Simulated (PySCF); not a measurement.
NMR shielding calculation of C3H6F2O2Si

System: C3H6F2O2Si, SMILES O=C(CC(F)F)O[SiH3].
Method: common gauge origin PBE0/pcseg-1 NMR shielding, non-relativistic, gas phase (PySCF 2.14.0).

Some settings of this run were made unusual or wrong on purpose. The geometry comes from this level: GFN2-xTB.

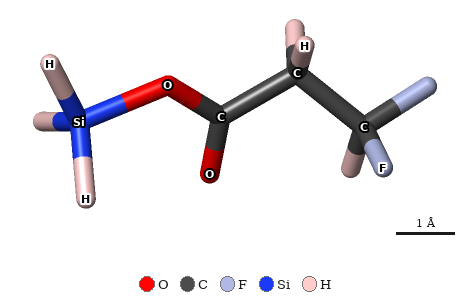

Fig. 1: The structure as given in the input (stick view, seen at a tilt).

### Input file
```
{"job": {"kind": "nmr", "xc": "PBE0", "basis": "pcseg-1", "pop": false, "gauge": [2, 0, 0], "scf": {"max_cycle": 97}}, "charge": 0, "multiplicity": 1}
O      0.332295    -0.659103    -0.910321
C      0.195934    -0.232287     0.203885
C     -1.138553    -0.171878     0.927427
C     -2.284395    -0.038974    -0.063705
F     -2.405428     1.242450    -0.481886
F     -3.465046    -0.353174     0.522884
O      1.191024     0.213729     0.936333
Si     2.769710     0.261891     0.376054
H     -1.270092    -1.100630     1.488145
H     -1.144008     0.663542     1.629328
H     -2.156863    -0.677427    -0.950465
H      3.187738    -1.099666     0.067852
H      3.370163     0.814955     1.580090
H      2.816844     1.136100    -0.787739
```

The first line tells a small driver script what to run in PySCF; the rest is the geometry in Å.

Run as:
```bash
OMP_NUM_THREADS=1 python <driver script> task.json out
```

### Log
```
final grid: 123408 points
cycle   1  E = -756.6839513254  dE =  1.236e+00  |g| = 1.027e+00  |ddm| = 3.718e+00
cycle   2  E = -756.3398677043  dE =  3.441e-01  |g| = 1.721e+00  |ddm| = 2.019e+00
cycle   3  E = -756.8679519589  dE = -5.281e-01  |g| = 2.521e-01  |ddm| = 1.401e+00
cycle   4  E = -756.8791029285  dE = -1.115e-02  |g| = 8.414e-02  |ddm| = 2.474e-01
cycle   5  E = -756.8803066591  dE = -1.204e-03  |g| = 2.083e-02  |ddm| = 6.805e-02
cycle   6  E = -756.8804026115  dE = -9.595e-05  |g| = 3.767e-03  |ddm| = 2.015e-02
cycle   7  E = -756.8804054145  dE = -2.803e-06  |g| = 1.016e-03  |ddm| = 3.221e-03
cycle   8  E = -756.8804055876  dE = -1.731e-07  |g| = 3.922e-04  |ddm| = 1.029e-03
cycle   9  E = -756.8804056155  dE = -2.797e-08  |g| = 7.157e-05  |ddm| = 3.893e-04
cycle  10  E = -756.8804056167  dE = -1.170e-09  |g| = 1.294e-05  |ddm| = 9.454e-05
cycle  11  E = -756.8804056168  dE = -3.683e-11  |g| = 5.447e-06  |ddm| = 1.945e-05
converged SCF energy = -756.8804056168

GIAO shielding tensors (ppm)
atom      isotropic    diamagn.    paramagn.     s11        s22        s33       span
  0 O      -34.827     561.890    -596.717   -240.733   -214.042    350.293    591.025
  1 C       96.942     536.033    -439.092    -36.930    125.185    202.571    239.501
  2 C      219.952     461.993    -242.040    192.488    225.020    242.349     49.862
  3 C      169.420     506.664    -337.244     92.234    197.821    218.204    125.970
  4 F      338.851     502.080    -163.229    257.473    333.026    426.055    168.583
  5 F      290.595     303.335     -12.739    164.344    332.997    374.444    210.100
  6 O      238.679     608.275    -369.595     98.058    280.103    337.877    239.819
  7 Si     354.685    1008.919    -654.234    328.297    342.660    393.100     64.804
  8 H       48.125      62.350     -14.225    -29.408     44.092    129.693    159.101
  9 H       59.497      99.796     -40.299    -22.336     62.336    138.491    160.827
 10 H       66.868     121.505     -54.637    -37.715     75.186    163.134    200.849
 11 H       57.453     108.468     -51.015     31.349     61.040     79.970     48.621
 12 H       14.060      35.605     -21.545    -16.987      1.970     57.197     74.184
 13 H       59.711     113.742     -54.031     28.405     62.801     87.926     59.521
```

### What the run reported

- outcome: converged
- total energy: −756.880406 hartree
- HOMO: −8.67 eV
- LUMO: −0.34 eV
- dipole moment: 3.02 D
- isotropic shielding, O: −34.8 to 238.7 ppm
- isotropic shielding, C: 96.9 to 220.0 ppm
- isotropic shielding, F: 290.6 to 338.9 ppm
- isotropic shielding, Si: 354.7 ppm
- isotropic shielding, H: 14.1 to 66.9 ppm
- hardware: 1 CPU thread, shared host
- wall time: 9.9 s
- peak memory: 0.67 GiB

Some settings of this run were drawn to be unusual or wrong; see gauge = [2, 0, 0]. It converged; results that depend on the unusual settings are not reference values.

Hardware used: one thread of Arm Neoverse V1. The machine was shared with other jobs.
